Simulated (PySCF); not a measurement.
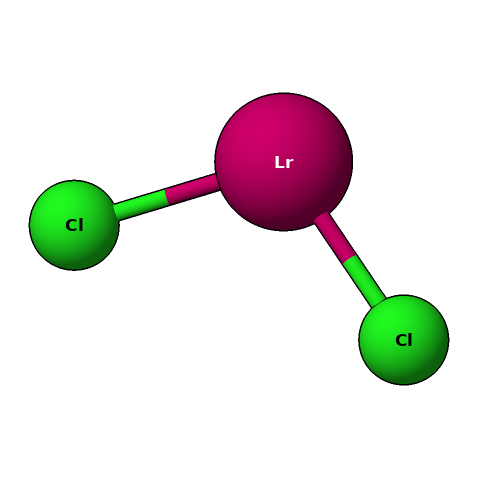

Rendered structure (ball-and-stick style).

Charge +1, singlet.

Which formula does it have?

Answer. LrCl2(+), 3 atoms: 1 lawrencium and 2 chlorine.

How many bonds of each kind are drawn?

Answer. 2 Cl–Lr. Sticks follow a distance rule.

Give the symmetry (Schoenflies symbol).

Answer. C2v.

The parts below concern this one geometry. Atoms keep their numbers from picture to picture. Computed geometry: B3LYP/RSC97/def2-SVP with core potentials optimisation.

Geometry

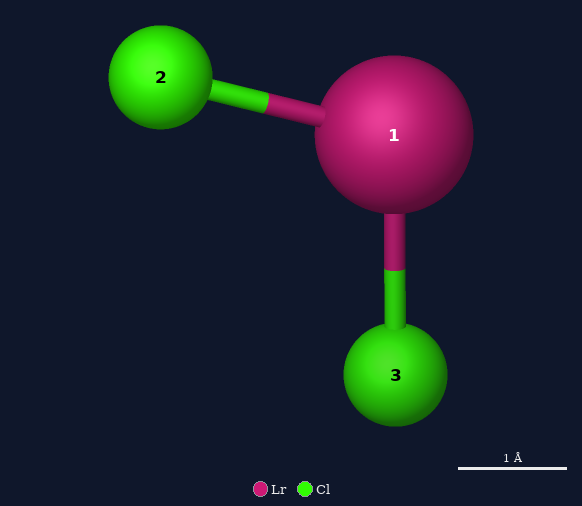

Give these bond angles: Cl2–Lr1–Cl3.

| angle | degrees |
| --- | --- |
| Cl2–Lr1–Cl3 | 108.6 |

Vibrations

Harmonic vibrations computed with RKS-based B3LYP, Lr Stuttgart RSC 1997 with ECP60, Cl def2-SVP; scalar-relativistic core potentials; density fitting (PySCF 2.14.0) at a stationary point of the same level.

How many vibrational modes are there, and where do they lie?

Answer. 3 modes: 95, 379, 381 cm⁻¹.

Charges

The questions are on Mulliken charges. Method: RKS-based B3LYP, Lr Stuttgart RSC 1997 with ECP60, Cl def2-SVP; scalar-relativistic core potentials; density fitting (PySCF 2.14.0).

Give the Mulliken charges atom by atom.

```csv
atom,value (e)
Lr1,1.16
Cl2,−0.08
Cl3,−0.08
```

Bond orders

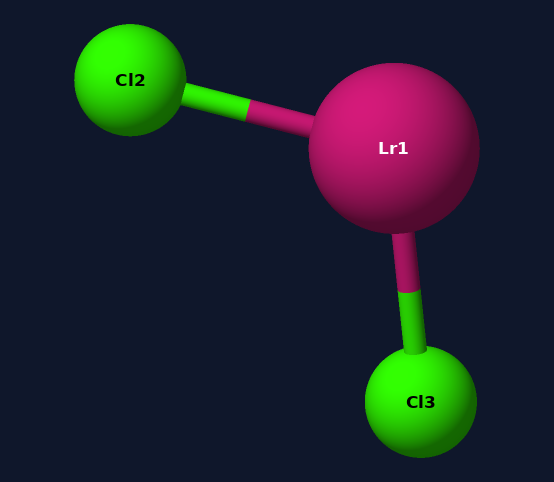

Every bond is drawn as one stick. Level of theory: B3LYP/RSC97/def2-SVP, core potentials on Lr (PySCF 2.14.0).

List the Mayer bond orders of Lr1–Cl2 (one bond of each equivalent set).

```json
{"bond": "Lr1–Cl2", "Mayer order": "1.53", "length (Å)": "2.358"}
```

Mulliken values depend strongly on the basis set and can even reverse the polarity of a bond. The search tried a few shapes and spins; others may lie lower.

Cost: the PySCF run behind this (3 atoms in its input) took 36 s of wall time on 4 threads (processor not recorded).
